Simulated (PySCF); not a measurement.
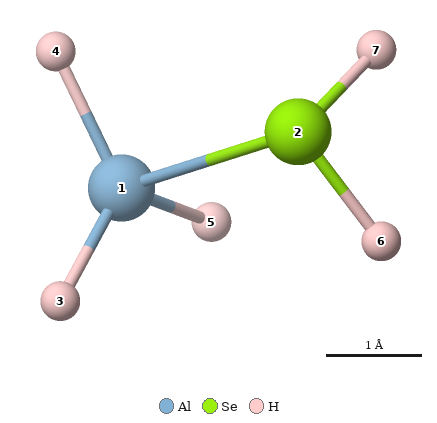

**Figure 1.** The structure (ball-and-stick view, seen at a tilt; atoms are numbered from 1 in the order of the input). Sticks mark near contacts. Bond lengths as drawn: Al–H 1.60 Å, Al–Se 2.67 Å and H–Se 1.47 Å.

## Run report: AlH5Se, polarizability calculation

AlH5Se, SMILES [AlH3-][SeH2+], computed with BLYP/aug-cc-pVDZ, RKS (PySCF 2.14.0).

The geometry comes from this level: PBE0-D4/def2-TZVP.

**Input (job.py)**
```python
# [AlH3-][SeH2+]
import numpy
from pyscf import gto, dft
from pyscf.prop.polarizability import rks

mol = gto.M(
    atom='''
Al    -1.406334    -1.118718    -1.248353
Se     1.521041     0.602445     2.477431
H     -0.228468    -3.895103    -1.241739
H     -3.996015    -0.635515     0.219964
H     -0.599799     0.794441    -3.434010
H      3.864301     0.824299     1.005145
H      0.960737     3.299840     2.135202
''',
    basis='aug-cc-pvdz',
    unit='bohr',
    max_memory=1860,
    verbose=3,
)

ks = dft.RKS(mol, xc='blyp')
ks.conv_tol = 1e-10
ks.grids.level = 2
ks.kernel()
if not ks.converged:
    ks = ks.newton().run(ks.mo_coeff, ks.mo_occ)

e_tot = ks.e_tot
print('E = %.10f Eh' % e_tot)
pol = rks.Polarizability(ks)
alpha = pol.polarizability()
print('isotropic polarizability %.4f bohr^3' % (numpy.trace(alpha) / 3))
alpha_w = pol.polarizability_with_freq(freq=0.0774)
```

Launched with:
```bash
OMP_NUM_THREADS=1 python job.py
```

**The program's output**
```
converged SCF energy = -2646.95029409557
E = -2646.9502940956 Eh
isotropic polarizability 67.9399 bohr^3
```

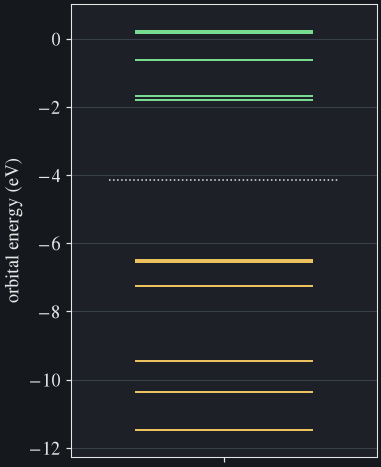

**Figure 2.** Orbital energies near the frontier; the dotted line parts filled from empty levels, and levels within 0.02 eV of each other stand side by side. Highest filled −6.48 eV, lowest empty −1.79 eV, 4.69 eV apart.

**Key numbers**

| quantity | value |
| --- | --- |
| outcome | converged |
| total energy | −2646.950294 hartree |
| basis functions | 108 |
| HOMO | −6.48 eV |
| LUMO | −1.79 eV |
| dipole moment | 3.53 D |
| hardware | 1 thread of Arm Neoverse V1, 24 GiB of memory available, shared host |
| wall time | 6.2 min |
| peak memory | 0.51 GiB |
